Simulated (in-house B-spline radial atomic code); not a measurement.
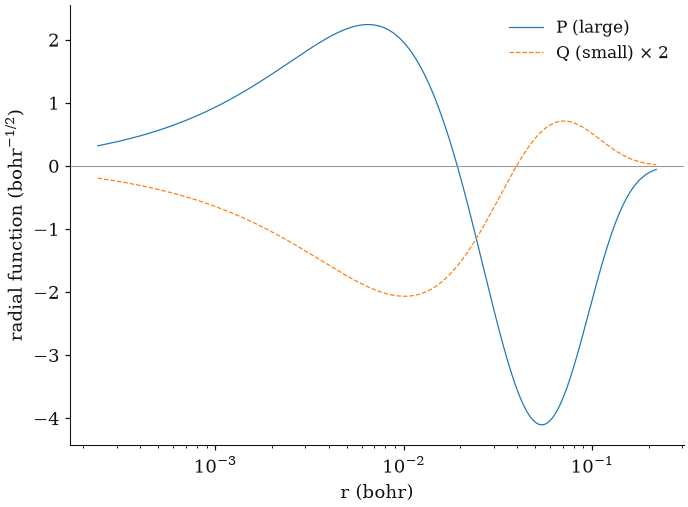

System: the Po⁷⁹⁺ ion, configuration [He] 2s2 2p1 (open shells shared over both j by 2j + 1). Level of theory: Dirac-Hartree-Fock, average of configuration, Fermi nucleus, basis-set limit. Computed with an in-house B-spline radial code.

The plot shows the large and small radial components of the 2s1/2 spinor.

Read the plot.

The spinor has κ = −1: the large component has l = 0 and 1 radial node (r = 0.0193 bohr), the small one has l = 1. The small component carries 2.6 % of the norm; ⟨r⟩ = 0.0624 bohr and the eigenvalue is −25.68 keV.

Time and hardware: a run of the calculation behind this took 0.22 s (wall time) on one thread (processor not recorded).
